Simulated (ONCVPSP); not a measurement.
## Es: pseudopotential generation

- system: einsteinium (Es, Z = 99), core [Xe] 4f14 5d10 5f10, reference valence 6s2 6p6 6d1.5 7s1.5, valence charge 11.
- method: ONCV potential, PBEsol, scalar-relativistic, made with ONCVPSP 4.0.1

**Input**
```
# ATOM AND REFERENCE CONFIGURATION
# atsym  z   nc   nv     iexc    psfile
  Es 99.00   14    4  -116133      upf
#
#   n    l    f
    1    0    2.00
    2    0    2.00
    2    1    6.00
    3    0    2.00
    3    1    6.00
    3    2   10.00
    4    0    2.00
    4    1    6.00
    4    2   10.00
    4    3   14.00
    5    0    2.00
    5    1    6.00
    5    2   10.00
    5    3   10.00
    6    0    2.00
    6    1    6.00
    6    2    1.50
    7    0    1.50
#
# PSEUDOPOTENTIAL AND OPTIMIZATION
# lmax
    2
#
#   l,   rc,      ep,       ncon, nbas, qcut
    0    1.95    0.00    4    7    6.80
    1    1.80    0.00    4    7    4.40
    2    2.85    0.00    5   10    3.90
#
# LOCAL POTENTIAL
# lloc, lpopt,  rc(5),   dvloc0
    4    4    1.55    4.00
#
# VANDERBILT-KLEINMAN-BYLANDER PROJECTORs
# l, nproj, debl
    0    2    2.80
    1    2    2.00
    2    2    0.40
#
# MODEL CORE CHARGE
# icmod, fcfact, rcfact
    0    0.00    0.00
#
# LOG DERIVATIVE ANALYSIS
# epsh1, epsh2, depsh
   -4.00    5.00    0.02
#
# OUTPUT GRID
# rlmax, drl
    6.00    0.01
#
# TEST CONFIGURATIONS
# ncnf
    4
# nvcnf
#   n    l    f
    4
    6    0    2.00
    6    1    6.00
    6    2    1.00
    7    0    2.00
#
    4
    6    0    2.00
    6    1    6.00
    6    2    1.00
    7    0    1.00
#
    4
    6    0    2.00
    6    1    6.00
    6    2    1.00
    7    0    0.00
#
    5
    6    0    2.00
    6    1    6.00
    6    2    1.00
    7    0    0.00
    7    1    2.00
#
```

Hardware: 1 CPU thread, shared host.

Launched with:
```bash
oncvpsp.x < Es.dat > Es.out
```

**The program's output (extracts)**
```
ONCVPSP  (Optimized Norm-Conservinng Vanderbilt PSeudopotential)
scalar-relativistic version 4.0.1

#   n    l    f        energy (Ha)
    1    0    2.00    -5.1205455E+03
    2    0    2.00    -9.8548821E+02
    2    1    6.00    -7.9390209E+02
    3    0    2.00    -2.5462724E+02
    3    1    6.00    -2.0241051E+02
    3    2   10.00    -1.6255893E+02
    4    0    2.00    -6.7672063E+01
    4    1    6.00    -5.0692709E+01
    4    2   10.00    -3.5518886E+01
    4    3   14.00    -2.0071534E+01
    5    0    2.00    -1.5622923E+01
    5    1    6.00    -1.0193083E+01
    5    2   10.00    -5.0179775E+00
    5    3   10.00    -3.1992465E-01
    6    0    2.00    -2.2755139E+00
    6    1    6.00    -1.0061154E+00
    6    2    1.50    -5.8175147E-02
    7    0    1.50    -1.7307821E-01

Reference configufation results
  iterations    30
  all-electron total energy (Ha)   -3.38228598D+04

Begin loop to  construct optimized pseudo wave functions
and semi-local pseudopoentials for all angular momenta

Calculating optimized projector #   1

 for l=   0

    Fraction of norm inside rc  0.942366
    Optimizing pswf for qcut=   6.81 a_B^-1,  ecut=  23.16 Ha
    Residual kinetic energy error=  8.77D-07 Ha

    Energy error per electron        Cutoff
         Ha          eV             Ha
         0.01000     0.27211       12.53
         0.00100     0.02721       15.95
         0.00010     0.00272       18.72
         0.00001     0.00027       20.85

Calculating optimized projector #   2

 for l=   0

    Fraction of norm inside rc  0.055362
    Optimizing pswf for qcut=   6.81 a_B^-1,  ecut=  23.16 Ha
    Residual kinetic energy error=  9.57D-07 Ha

    Energy error per electron        Cutoff
         Ha          eV             Ha
         0.01000     0.27211       10.18
         0.00100     0.02721       14.66
         0.00010     0.00272       18.21
         0.00001     0.00027       20.75

   Wellstate for l =  1  n =  8
     eigenvalue =   0.9939
     asymptotic potential =   1.4939
     half-point radius =  5.0485

Calculating optimized projector #   1

 for l=   1

    Fraction of norm inside rc  0.690850
    Optimizing pswf for qcut=   4.40 a_B^-1,  ecut=   9.66 Ha
    Residual kinetic energy error=  7.25D-03 Ha

    Energy error per electron        Cutoff
         Ha          eV             Ha
         0.01000     0.27211        8.35
         0.00100     0.02721       36.82
         0.00010     0.00272       45.75
         0.00001     0.00027       62.64

Calculating optimized projector #   2

 for l=   1

    Fraction of norm inside rc  0.064277
    Optimizing pswf for qcut=   4.40 a_B^-1,  ecut=   9.66 Ha
    Residual kinetic energy error=  4.02D-03 Ha

    Energy error per electron        Cutoff
         Ha          eV             Ha
         0.01000     0.27211        5.15
         0.00100     0.02721       14.00
         0.00010     0.00272       38.70
         0.00001     0.00027       48.56

   Wellstate for l =  2  n =  7
     eigenvalue =   0.3418
     asymptotic potential =   0.8418
     half-point radius =  6.7168

Calculating optimized projector #   1

 for l=   2

    Fraction of norm inside rc  0.482060
    Optimizing pswf for qcut=   3.91 a_B^-1,  ecut=   7.63 Ha
    Residual kinetic energy error=  6.51D-05 Ha

    Energy error per electron        Cutoff
         Ha          eV             Ha
         0.01000     0.27211        4.35
         0.00100     0.02721        6.01
         0.00010     0.00272        7.41
         0.00001     0.00027       17.01

Calculating optimized projector #   2

 for l=   2

    Fraction of norm inside rc  0.219136
    Optimizing pswf for qcut=   3.91 a_B^-1,  ecut=   7.63 Ha
    Residual kinetic energy error=  8.41D-05 Ha

    Energy error per electron        Cutoff
         Ha          eV             Ha
         0.01000     0.27211        4.53
         0.00100     0.02721        6.19
         0.00010     0.00272        7.51
         0.00001     0.00027       11.92

Construct Vanderbilt / Kleinmman-Bylander projectors

B matrix Hermiticity error, ll=   0
   1   2    2.5687E-04

  Orthonormal projector coefficients  7.0349E+00 -5.0086E-01

B matrix Hermiticity error, ll=   1
   1   2   -2.3152E-04

  Orthonormal projector coefficients  5.2899E+00  1.5874E+00

B matrix Hermiticity error, ll=   2
   1   2    2.2583E-05

  Orthonormal projector coefficients  1.3915E+00  5.7138E-01

Pseudoatom total energy  -37.732684

Diagnostic tests using Vanderbilt-Kleinman-Bylander pseudopotentials
  1 or more projectors used as specified by nproj input data

   l    rcore       rmatch      e in        delta e   norm test  slope test

   0   1.9570023   2.0164211  -2.2755139   0.0000006   1.0002282   1.0002212
   0   1.9570023   2.0164211  -0.1730782   0.0000025   1.0000335   1.0000297

   1   1.8105795   1.8655526  -1.0061154  -0.0000059   1.0001214   1.0001375
   1   1.8105795   1.8655526   0.9938846   0.0000112   1.0004208   1.0004208

   2   2.8527527   2.9393684  -0.0581751   0.0000004   1.0000315   1.0000363
   2   2.8527527   2.9393684   0.3418249   0.0000009   1.0001173   1.0001173

 Testing for bound ghosts
   n   l    E NL Schr. Eq   E Basis Diag.   E Cutoff

   1   0       -2.275513       -2.275504     49.75
   2   0       -0.173076       -0.133855     49.75

   2   1       -1.006121       -1.005997     67.87

   3   2       -0.058175       -0.055113     68.03

 Testing for highly-localized positive-energy ghosts
       l    <radius>/rc     E Basis Diag.   E Cutoff

Test configuration 0

   n   l     f        eae           eps        diff
   1   0  2.0000-5120.54552533
   2   0  2.0000 -985.48820681
   2   1  6.0000 -793.90209322
   3   0  2.0000 -254.62724358
   3   1  6.0000 -202.41050633
   3   2 10.0000 -162.55892699
   4   0  2.0000  -67.67206294
   4   1  6.0000  -50.69270859
   4   2 10.0000  -35.51888562
   4   3 14.0000  -20.07153389
   5   0  2.0000  -15.62292268
   5   1  6.0000  -10.19308264
   5   2 10.0000   -5.01797755
   5   3 10.0000   -0.31992465
   6   0  2.0000   -2.27551390   -2.27551333    5.65D-07
   6   1  6.0000   -1.00611540   -1.00612127   -5.87D-06
   6   2  1.5000   -0.05817515   -0.05817472    4.29D-07
   7   0  1.5000   -0.17307821   -0.17307571    2.50D-06

    Total energies and differences
      AE_ref= -3.38228598D+04  AE_tst= -3.38228598D+04  dif=  0.00D+00
      PS_ref= -3.77326845D+01  PS_tst= -3.77326845D+01  dif=  0.00D+00
      PSP excitation error=  0.00D+00

Test configuration 1

   n   l     f        eae           eps        diff
   1   0  2.0000-5120.55632567
   2   0  2.0000 -985.49983336
   2   1  6.0000 -793.91372784
   3   0  2.0000 -254.63863044
   3   1  6.0000 -202.42188751
   3   2 10.0000 -162.57038599
   4   0  2.0000  -67.68343395
   4   1  6.0000  -50.70409631
   4   2 10.0000  -35.53029692
   4   3 14.0000  -20.08291300
   5   0  2.0000  -15.63448060
   5   1  6.0000  -10.20475987
   5   2 10.0000   -5.02994679
   5   3 10.0000   -0.33211133
   6   0  2.0000   -2.28840006   -2.28934553   -9.45D-04
   6   1  6.0000   -1.01766875   -1.01827192   -6.03D-04
   6   2  1.0000   -0.06353707   -0.06371067   -1.74D-04
   7   0  2.0000   -0.17674323   -0.17688720   -1.44D-04

    Total energies and differences
      AE_ref= -3.38228598D+04  AE_tst= -3.38229168D+04  dif= -5.70D-02
      PS_ref= -3.77326845D+01  PS_tst= -3.77897231D+01  dif= -5.70D-02
      PSP excitation error=  7.29D-05

Test configuration 2

   n   l     f        eae           eps        diff
   1   0  2.0000-5120.80216563
   2   0  2.0000 -985.74462796
   2   1  6.0000 -794.15851959
   3   0  2.0000 -254.88311830
   3   1  6.0000 -202.66637478
   3   2 10.0000 -162.81483787
   4   0  2.0000  -67.92800932
   4   1  6.0000  -50.94867255
   4   2 10.0000  -35.77485425
   4   3 14.0000  -20.32744060
   5   0  2.0000  -15.87899461
   5   1  6.0000  -10.44930117
   5   2 10.0000   -5.27448736
   5   3 10.0000   -0.57655787
   6   0  2.0000   -2.53338468   -2.53825582   -4.87D-03
   6   1  6.0000   -1.26231182   -1.26574190   -3.43D-03
   6   2  1.0000   -0.28284292   -0.28356407   -7.21D-04
   7   0  1.0000   -0.38063400   -0.38059473    3.93D-05

    Total energies and differences
      AE_ref= -3.38228598D+04  AE_tst= -3.38226406D+04  dif=  2.19D-01
      PS_ref= -3.77326845D+01  PS_tst= -3.75131791D+01  dif=  2.20D-01
      PSP excitation error= -2.15D-04

Test configuration 3

psatom: WARNING lschvkbb convergence error n,l,iter=   3   2   4
ea(ii),et,emin,emax -6.316468E-02 -6.948115E-02 -6.948115E-02 -6.948115E-02
run_config: WARNING for fully non-local PS atom, stg. 1
 WARNING no output for configuration 4

Test configuration 4

psatom: WARNING lschvkbb convergence error n,l,iter=   3   2   4
ea(ii),et,emin,emax -6.316468E-02 -6.948115E-02 -6.948115E-02 -6.948115E-02
run_config: WARNING for fully non-local PS atom, stg. 1
 WARNING no output for configuration 5
```

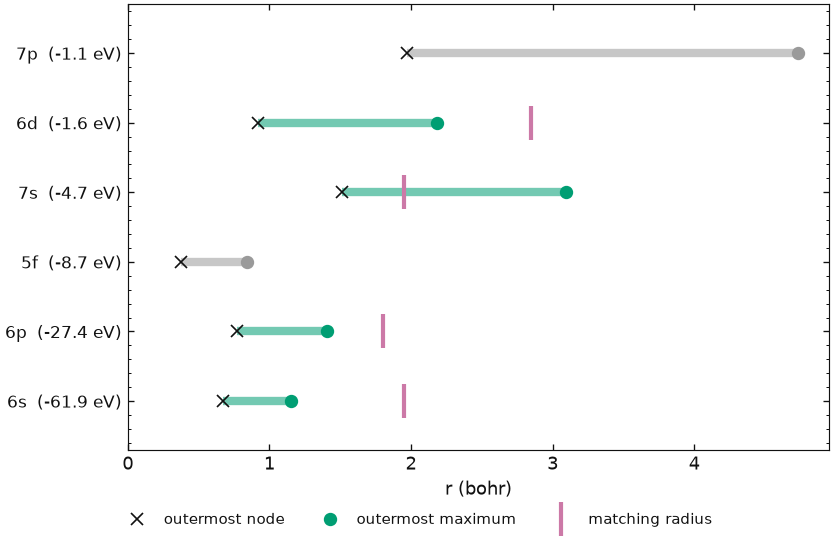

Figure 1. Outer shells of the all-electron reference atom: each bar runs from the outermost node (or the nucleus) to the outermost maximum of u(r); the tick is the radius chosen for the pseudo-wave. Shells without a tick have no pseudo-wave of their own. Levels, nodes and maxima are from ld1.x, scalar-relativistic.

- Radii against the shells: 6s: 1.95 bohr, outside the maximum; 6p: 1.80 bohr, outside the maximum; 7s: 1.95 bohr, between node and maximum; 6d: 2.85 bohr, outside the maximum.

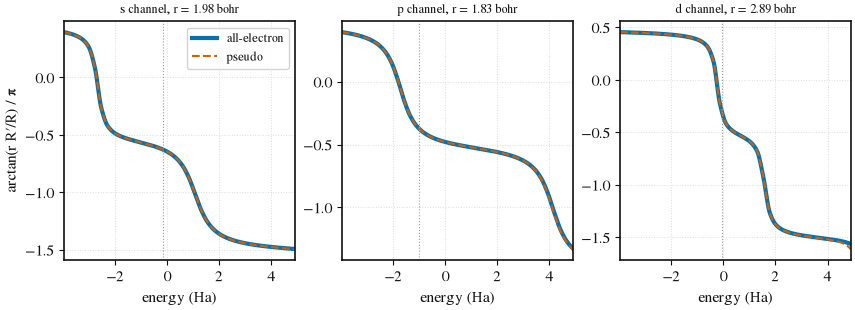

Figure 2. Unwrapped phase arctan(r R′/R) in units of π against energy, all-electron (solid) and pseudo (dashed); the pseudo phase is matched to the all-electron one at the reference energy. Here R(r) is the radial function. The dotted line marks the reference energy of the channel. Not drawn: f: not judged.

- Range over which the phases agree within 0.05 rad: s: over the whole range drawn; p: over the whole range drawn; d: up to about 4.6 Ha.
- Poles, where the radial function vanishes at the test radius: s: all-electron at -1.9 Ha, pseudo at -1.9 Ha; p: all-electron at 0.4 Ha, pseudo at 0.4 Ha; d: all-electron at 0.4 and 3.5 Ha, pseudo at 0.4 and 3.5 Ha.

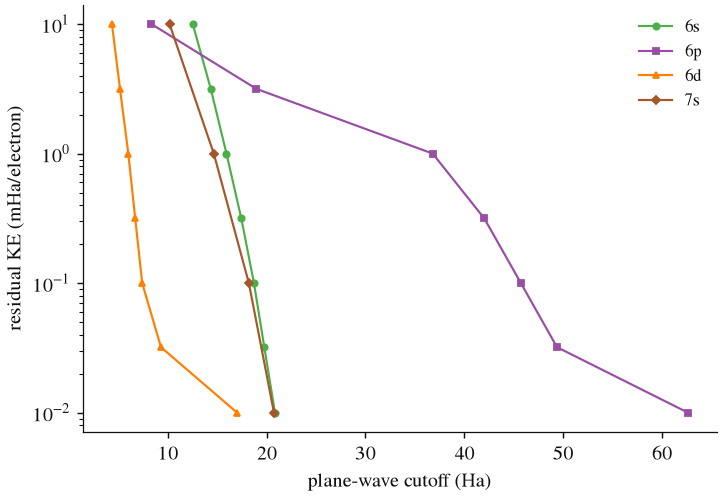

Figure 3. Residual kinetic energy of the pseudo-waves (the first of each channel, and further valence shells) beyond the plane-wave cutoff, as the generator prints it.

- Cutoffs for the occupied states: 37 Ha for 1 mHa and 46 Ha for 0.1 mHa per electron. The first is set by 6p.
- Cutoffs for 1 mHa per electron: 6p: 37 Ha; 6s: 16 Ha; 7s: 15 Ha; 6d: 6.0 Ha.
- Hardest wave at 1 mHa per electron: 6p, with rc = 1.80 bohr and qcut = 4.4 1/bohr. The optimisation minimises, but can't always remove, the kinetic energy above qcut²/2 = 9.7 Ha, and a larger rc would as a rule soften the wave at some cost in transferability.

**Summary**

- outcome: generated
- cutoffs needed: 37 Ha and 46 Ha (the cutoffs at which the residual kinetic energy of the hardest occupied pseudo-wave falls to 1 and 0.1 mHa per electron)
- ghost test: no bound ghost flagged; no localised positive-energy state flagged
- configuration tests: 2 of 4 tests not solved
- largest excitation error among the tests solved: -5.9 meV (all-electron minus pseudo) for 6s2 6p6 6d1 7s1
- range over which the phases arctan(r R′/R) at the test radius agree within 0.05 rad (a looser test near the poles than one of phase shifts): s: over the whole range computed; p: over the whole range computed; d: up to about 4.6 Ha; f: not judged, local potential alone
- wall time: 3.7 s

**Remarks**

Warnings of the program, in the generation or the tests: psatom: WARNING lschvkbb convergence error n,l,iter= 3 2 4. The open f shell is frozen into the core, so the potential fits one valence alone and carries no f magnetism.
